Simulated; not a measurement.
# Run report: Rn³⁺, atomic calculation

- system: the Rn³⁺ ion in the configuration [Xe] 4f14 5d10 6s2 6p3 (high spin).
- method: non-relativistic Kohn-Sham, exchange-only LDA, spin-polarised, spherical densities, point nucleus (the in-house radial solver)

The input:
```
Z 86
configuration [Hg] 6p3
relativity non-relativistic
functional lda,
spin polarised
nucleus point
```

Energies in input and log are in hartree, lengths in bohr.

Hardware: 1 CPU thread, shared host.

Output:
```
1s      1   1.0000       -3205.77760606
2s      1   1.0000        -547.61530159
2p      1   3.0000        -528.56941038
3s      1   1.0000        -134.41663183
3p      1   3.0000        -125.21995146
3d      1   5.0000        -107.99085496
4s      1   1.0000         -32.28393378
4p      1   3.0000         -28.16223471
4d      1   5.0000         -20.50341381
4f      1   7.0000         -10.00721920
5s      1   1.0000          -6.94745549
5p      1   3.0000          -5.46647524
5d      1   5.0000          -2.96908344
6s      1   1.0000          -1.63329929
6p      1   3.0000          -1.25357276
1s      2   1.0000       -3205.77463336
2s      2   1.0000        -547.61391735
2p      2   3.0000        -528.56721111
3s      2   1.0000        -134.41478229
3p      2   3.0000        -125.21783164
3d      2   5.0000        -107.98890400
4s      2   1.0000         -32.28053836
4p      2   3.0000         -28.15865864
4d      2   5.0000         -20.49970973
4f      2   7.0000         -10.00338551
5s      2   1.0000          -6.93744144
5p      2   3.0000          -5.45487901
5d      2   5.0000          -2.94840744
6s      2   1.0000          -1.53003705
6p      2   0.0000          -1.14384033
Etot -21850.26663814021
Ekin 21850.26663564352
Encl -51862.77934152768
Eh 8534.258394299028
Exc -372.0123265550732
err 7.723424133746073e-10
it 15
```

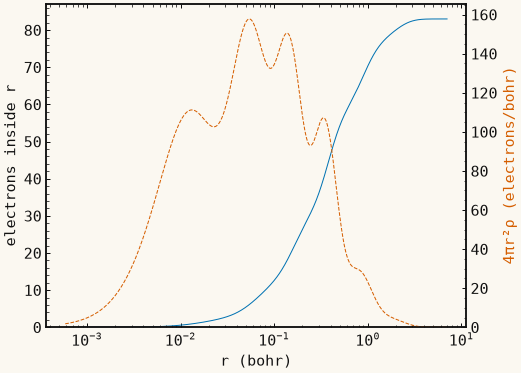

Fig. 1: The number of electrons inside radius r (solid) and the radial density 4πr²ρ (dashed). The count levels off at 83 electrons. Half of them lie within 0.351 bohr, 90 % within 1.25 bohr and 99 % within 2.78 bohr. The radial density has minima at 0.0226, 0.0915 and 0.245 bohr, where the count stands at 1.9, 11.5 and 30.7; these part the shells that the density resolves.

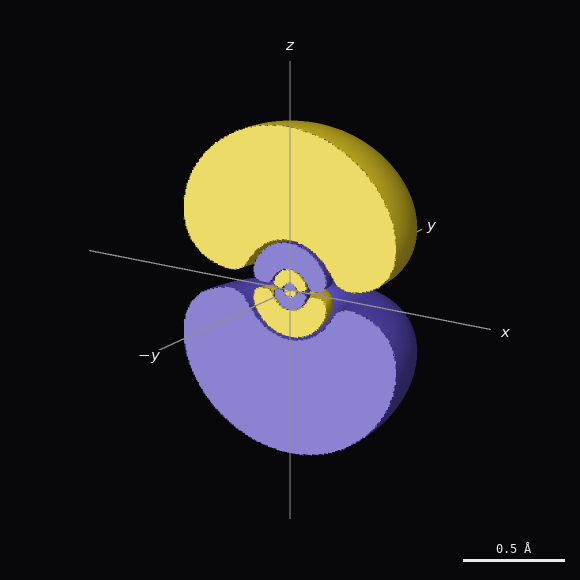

Fig. 2: One occupied orbital of up spin is shown. The surface of constant |ψ| that holds about 95 % of the electron is drawn, yellow where ψ is positive and blue where it is negative, with the half in front of the xz plane cut away and the cut face painted. The radial function comes from the spherical calculation and is multiplied by a real spherical harmonic; the overall sign is chosen so that the largest lobe of P(r) is positive. It is 5p(z) of up spin. It has the nodal plane xy and 3 radial nodes, at r = 0.0711, 0.199 and 0.473 bohr. The outermost maximum of P² lies at 0.837 bohr, ⟨r⟩ = 0.909 bohr, 90 % of the charge lies within 1.30 bohr, and the eigenvalue is −148.8 eV, with 3 electrons in the shell for this spin.

Results in brief:

| quantity | value |
| --- | --- |
| outcome | converged |
| total energy | −21850.2666 hartree |
| kinetic energy | 21850.2666 hartree |
| electron–nucleus energy | −51862.7793 hartree |
| Hartree energy | 8534.2584 hartree |
| exchange–correlation energy | −372.012327 hartree |
| radius at density 0.001 e/bohr³ | 3.88 bohr |
| SCF iterations | 15 |

Notes:

Relativity is left out, which matters for an atom this heavy.

The run behind this took 0.2 s of wall time on one thread (processor not recorded).
